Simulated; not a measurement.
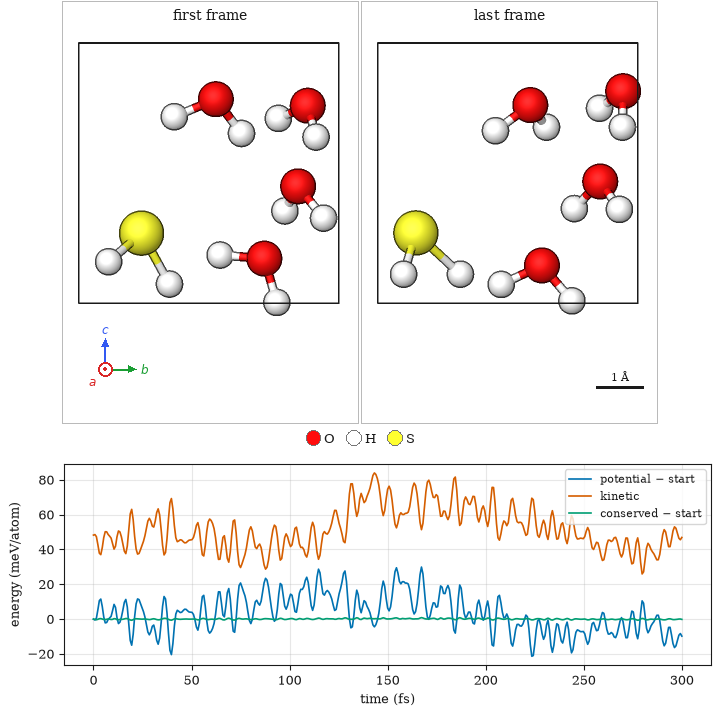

First-principles dynamics of a periodic cell with 4 H2O + 1 SH2 at 0.979 g/cm³, 300 fs long. It starts from the last geometry of an earlier run, with fresh velocities. A ball-and-stick model of the simulation cell, seen along the a axis.

Computed with DFT PBE-D3(BJ), scalar-relativistic, plane waves, PAW. Run with plane-wave cutoff 420 eV; k-point mesh 1 × 1 × 1; Fermi-Dirac smearing 0.02 eV; low-accuracy preset; Nosé-Hoover thermostat (NVT); set temperature 400 K; time step 0.75 fs; thermostat time 50.0 fs.

Q: Is this trajectory numerically sound?

A: The conserved quantity stays between −0.68 and 0.84 meV per atom of its start. A straight-line fit has a slope that amounts to −0.039 meV per atom over 300 fs (under 0.1 % of the mean kinetic energy), and the ripple about it is 2.4 % of the kinetic energy's fluctuation. With a drift under 2 % and a ripple under 7 %, the integration is accurate. The mean temperature in the second half is 449 K (standard deviation 100 K). The potential energy still changes at the end, so equilibrium isn't shown. The potential energy in the second half lies on average 0.1 meV per atom below the first frame.

Limits of the set-up: the program's low-accuracy preset was used; the periodic images lie only 5.6 Å apart, so the values are limited by the cell's size.

Time and hardware: the PBE-D3(BJ) dynamics run behind this (15 atoms in its input) took 3 min of wall time on one thread of Intel Xeon Platinum 8488C (Sapphire Rapids), with a peak memory of 0.38 GiB. Launch command: `dft run input.yaml --threads 1 --pin off --max-ram 3072MiB --backend cpu --events-out ev --progress --plain --runs-dir out`. The host was shared with other jobs. The program was a development build.
